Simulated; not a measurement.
Al2F6 (SMILES [F][Al-]1([F])[F+][Al-]([F])([F])[F+]1)

Input file:

```
crystal:
  periodic: [false, false, false]
  atoms:
    - symbol: Al
      position_ang: [-0.810474, 0.567762, -2.329963]
    - symbol: Al
      position_ang: [-1.138846, 2.726469, -0.621741]
    - symbol: F
      position_ang: [0.306106, 0.705090, -3.527868]
    - symbol: F
      position_ang: [-0.156668, 1.208047, -0.763749]
    - symbol: F
      position_ang: [-1.746246, -0.758427, -2.072789]
    - symbol: F
      position_ang: [-1.792619, 2.086210, -2.187982]
    - symbol: F
      position_ang: [-0.203112, 4.052700, -0.878838]
    - symbol: F
      position_ang: [-2.255460, 2.589066, 0.576124]
basis:
  gaussian:
    orbitals: def2-SVPD
hamiltonian:
  xc: pbe0
output: {forces: true, orbitals: {seedname: orbitals}}
```

Run with:

```sh
dft run input.yaml --threads 2 --pin off --max-ram 5220MiB --events-out events.jsonl --progress --plain --runs-dir runs
```

Geometry: PBE0-D4/def2-SVP.

All numbers below come from isolated molecule in a Gaussian basis; Kohn-Sham density functional theory, functional PBE0.

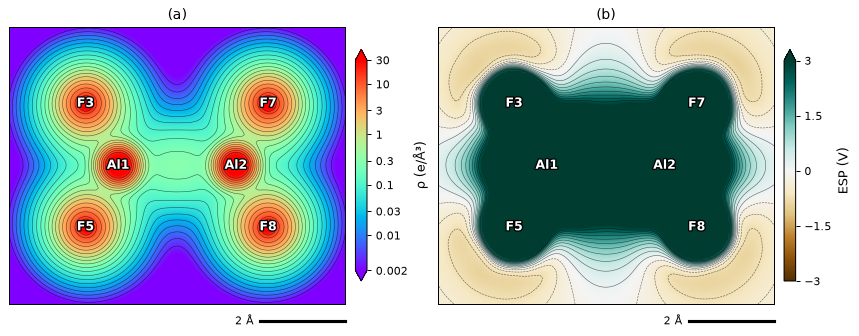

Figure 1. (a) total electron density; (b) molecular electrostatic potential on the plane of atoms F3, Al1 and F5.

Q: What does the map show?

A: The plane passes through Al and F nuclei.
Al–F (1.64 Å): ρ is about 0.85 e/Å³ halfway.
In this plane, outside the dense part of the molecule, the potential is most negative (−0.9 V) near F3, F5, F7 and F8.

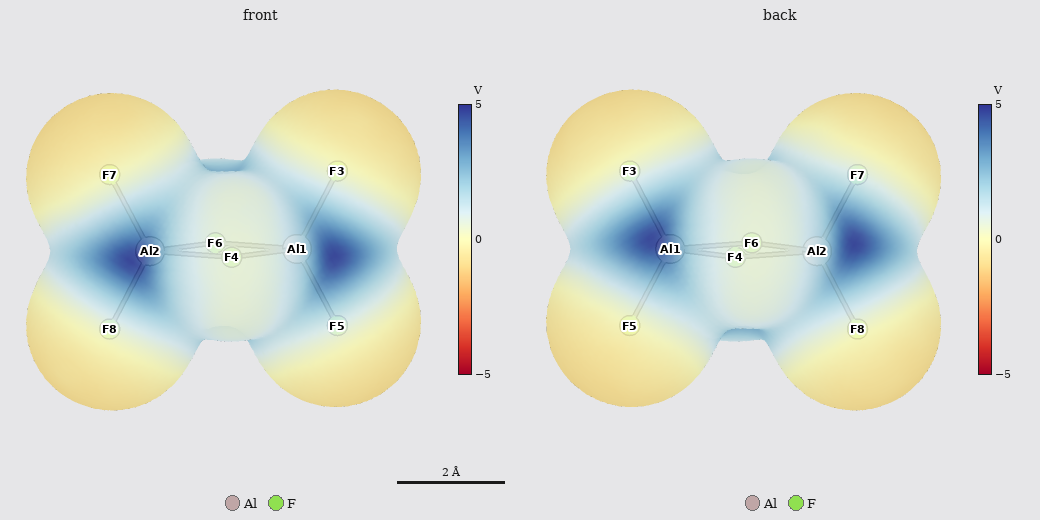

Figure 2. The electrostatic potential painted on the density surface at 0.002 e/bohr³, seen from the front and from behind; red is negative and blue positive.

Q: Where is the surface potential most negative and most positive?

A: The most negative region (about −0.9 V) lies over F3, F5, F7 and F8, the most positive (about +4.7 V) over Al1 and Al2.

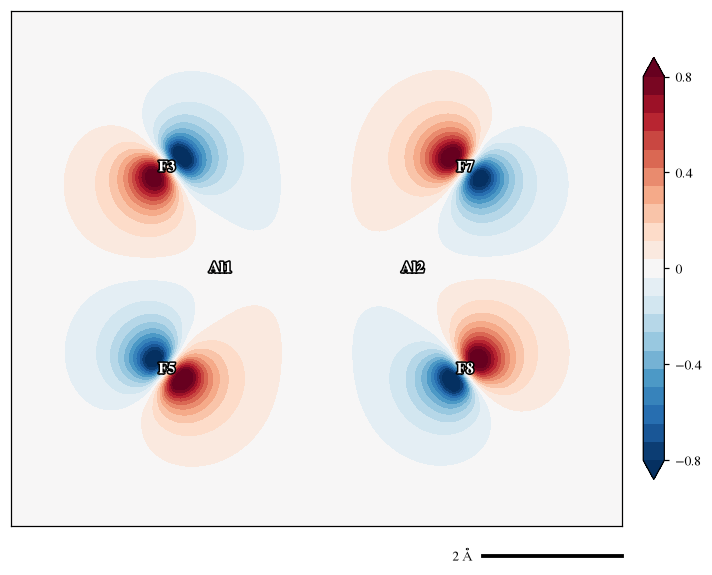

Figure 3. The HOMO−1 on the plane of atoms F3, Al1 and F5 (values in Å⁻³ᐟ²; the overall sign is arbitrary).

Q: What is the character of this orbital?

A: By Hirshfeld shares it lies mainly on F3 (about 25 %), F8 (about 25 %), F7 (about 25 %) and F5 (about 25 %); it is gerade (even under inversion); largely a combination of lone pairs on F3, F8, F7 and F5. Its energy is −12.21 eV.

The run behind this (8 atoms in its input) took 4.5 s of wall time on 2 threads of Intel Xeon Platinum 8581C (Emerald Rapids). The host was shared, so the time is rough. The program was a development build.
